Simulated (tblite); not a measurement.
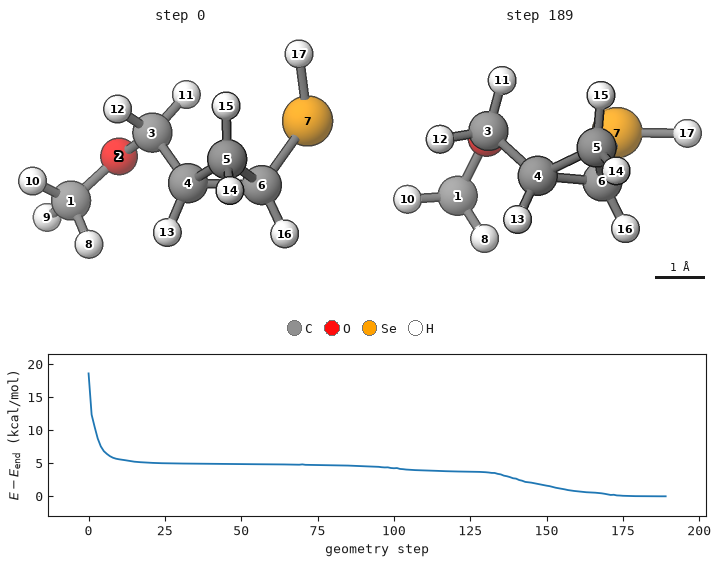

First and last geometry of a relaxation of C₅H₁₀OSe, with the history of the run. Style: ball-and-stick. Shown at a tilt.

The calculation used GFN2-xTB geometry optimisation, gas phase in tblite. 

Question: What do the curves and the structures tell?

Answer: It converged. The largest move after the best rigid fit is that of H17, 2.05 Å. Largest moves by element: H 2.05 Å, Se 1.24 Å, C 0.85 Å, O 0.52 Å. Among the contacts that change: O2–Se7 4.024 → 2.711 Å, O2–C3 1.343 → 1.410 Å, Se7–H17 1.530 → 1.464 Å, C3–C4 1.479 → 1.521 Å. Bond angles that change, for instance: C6–Se7–H17 109.7° → 92.9°, Se7–C6–H16 117.8° → 111.9°, C6–C4–H13 111.3° → 117.0°. Among other motions, torsion angles change about C6–Se7 by about 85°, C3–C4 by about 65°. After 189 geometry steps the energy has fallen by 18.6 kcal/mol. The run took 1.1 s on 1 thread of AMD EPYC 9R14, on a shared host.
